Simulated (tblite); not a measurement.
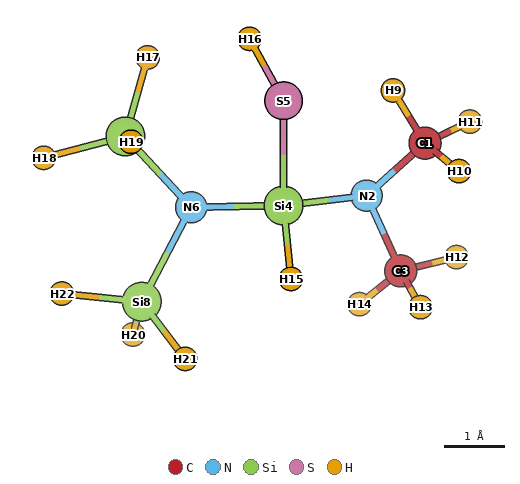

Starting structure of C₂H₁₄N₂SSi₃. A ball-and-stick model, seen at a tilt.

All numbers below come from tblite 0.8.0, GFN2-xTB geometry optimisation, gas phase.

```xyz
22

C    -2.5060   -0.8571    0.6763
N    -1.6941   -0.0503   -0.2038
C    -2.2812    1.2372   -0.4322
Si   -0.0284    0.0574    0.4602
S     0.2456   -1.6698    1.7350
N     1.2074   -0.0269   -0.8123
Si    2.4203   -1.2637   -0.3572
Si    2.1255    1.5090   -0.9620
H    -1.9192   -1.7632    0.9455
H    -2.7869   -0.3349    1.6137
H    -3.4563   -1.1894    0.2032
H    -3.3560    1.0487   -0.7117
H    -2.3153    1.8851    0.4707
H    -1.7812    1.7371   -1.2875
H     0.1513    1.3132    1.2223
H     0.5169   -2.7590    0.8779
H     1.8554   -2.5765   -0.6636
H     3.6289   -0.9973   -1.1680
H     2.7638   -1.1339    1.0860
H     1.9116    2.0187   -2.3030
H     1.7164    2.5300   -0.0054
H     3.5711    1.3050   -0.7855
```

Question: What does the optimiser find from here?

Answer: H12 moves most after the best rigid fit: 1.59 Å. By element the largest moves are H 1.59 Å, C 0.90 Å, N 0.71 Å, Si 0.66 Å, S 0.51 Å. Near-neighbour distances that change, for instance: S5–Si7 3.045 → 3.584 Å, S5–H16 1.412 → 1.323 Å, N2–Si4 1.796 → 1.716 Å, N6–Si8 1.796 → 1.742 Å. Bond angles that change, for instance: Si7–N6–Si8 105.4° → 119.9°, C1–N2–Si4 109.2° → 122.0°, Si4–N6–Si7 108.8° → 120.1°. Among other motions, groups turn about Si4–S5 by about 25°. Over 164 geometry steps the energy falls by 1.508 eV. Cost: 6.9 s on 1 thread of Intel(R) Xeon(R) Processor @ 2.50GHz, with other jobs on the host.

The structure at the end:

```xyz
22

C    -2.5440   -0.5769    0.9677
N    -1.3644   -0.1129    0.2724
C    -1.6892    0.7194   -0.8613
Si    0.1586    0.0159    1.0530
S     0.4129   -1.7825    2.2037
N     1.3829    0.1958   -0.1629
Si    2.0828   -1.2171   -0.9171
Si    1.9330    1.7860   -0.6156
H    -2.2542   -1.2205    1.7942
H    -3.1291    0.2590    1.3662
H    -3.1767   -1.1437    0.2799
H    -2.3301    0.1648   -1.5514
H    -2.2164    1.6295   -0.5529
H    -0.7747    1.0026   -1.3745
H     0.3330    1.0579    2.0644
H     0.1887   -2.6376    1.2199
H     0.9972   -2.0738   -1.4067
H     2.8980   -0.7359   -2.0280
H     2.8972   -1.9297    0.0671
H     1.7698    1.9245   -2.0651
H     1.0805    2.7527    0.0723
H     3.3339    1.9418   -0.2266
```

After the run, drawn alike:

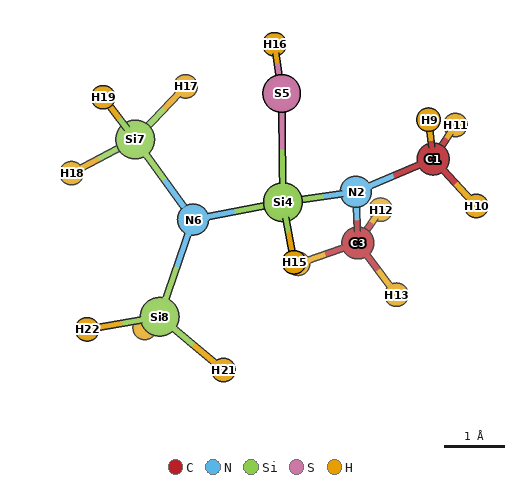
